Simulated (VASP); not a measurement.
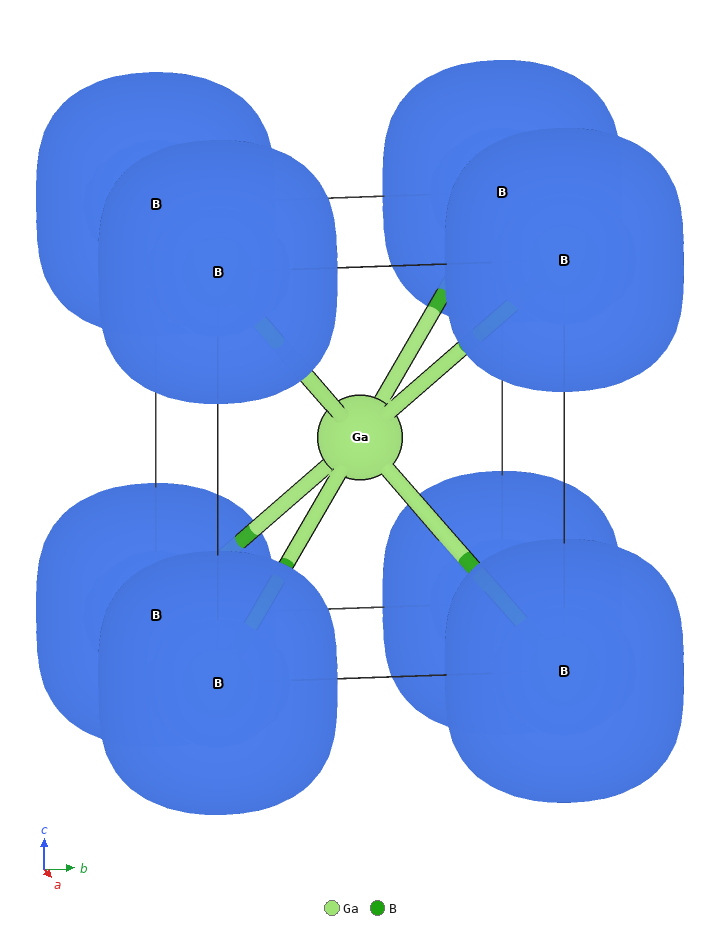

GaB. Isosurface of the electron localisation function at 0.6 (blue), seen slightly off an axis. Core shells and regions of very low density are left out. Sticks mark near contacts.

Space group P4/mmm; a generated structure, not necessarily the stable one.

Level of theory: Kohn-Sham DFT of a periodic cell, PBE, VASP PAW PBE potentials, recommended (VASP).

Core electrons are frozen (PAW), and the valence fields are smoothed inside the atomic spheres.

```
Ga B
1.0
     2.71824    0.00000    0.00000
     0.00000    2.71824    0.00000
     0.00000    0.00000    3.23621
Ga B
1 1
Direct
  0.50000 0.50000 0.50000
  0.00000 0.00000 0.00000
```

**Identify the bonds, lone pairs and shells in this picture.**

The ELF exceeds this value in one region wrapped around B (its valence shell), counted in one cell of 2 atoms. Regions shared between cells count once.

Values along some short contacts:
Ga–B (2.51 Å): the ELF peaks at about 0.75 in the valence shell of B, 0.8 Å from its nucleus, and drops to about 0.30 between the two atoms.

The VASP run behind this (2 atoms in its input) needed 7.4 s of wall time on one MPI rank of Intel Xeon 6975P-C (Granite Rapids). Command: `mpirun -np 1 vasp_std > vasp.out`. The host was shared with other jobs.
